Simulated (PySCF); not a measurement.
```xyz
13
charge 0, multiplicity 1
Ga    0.5568    0.8032   -1.8381
Te    0.6418    0.7689    0.8667
C     1.0355   -1.3322    1.0125
C    -1.4927    0.5946    0.9510
H     0.4523   -1.8300    0.2265
H     0.7617   -1.6834    2.0147
H     2.1096   -1.4745    0.8362
H    -1.7826   -0.2154    0.2691
H    -1.8078    0.3993    1.9828
H    -1.8955    1.5489    0.5872
Cl    2.6033    0.7711   -2.5170
Cl   -0.5777    2.6219   -2.1579
Cl   -0.5741   -1.0245   -2.2116
```

Work out the structure from the coordinates.

It has 13 atoms: 2 carbon, 6 hydrogen, 3 chlorine, 1 gallium and 1 tellurium (C₂H₆Cl₃GaTe). The point group is C1. Coordination: 1 Ga tetrahedral; 1 Te trigonal pyramidal; 2 C tetrahedral.

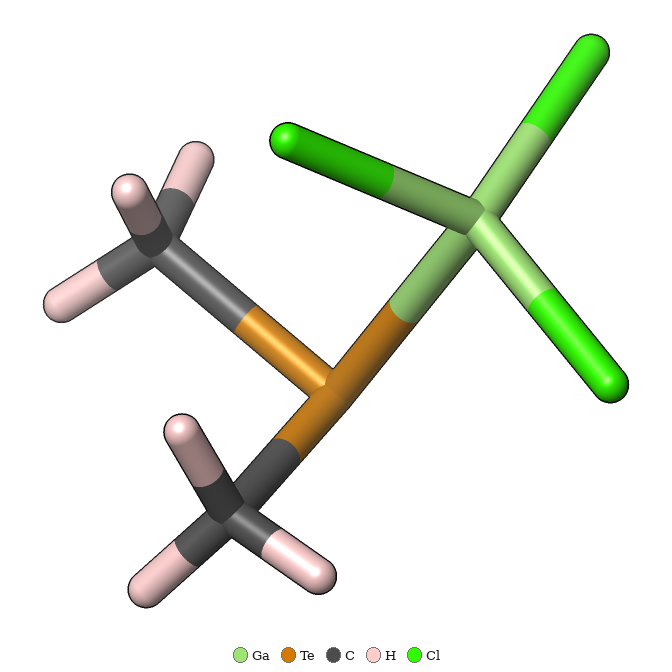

Source: calculation with PySCF.

Cost: the TDDFT CAM-B3LYP/def2-SVPD run behind this (13 atoms in its input) took 9 min of wall time on one thread of Intel Xeon Platinum 8259CL, with a peak memory of 1.6 GiB. The host was shared with other jobs, which can slow a run.
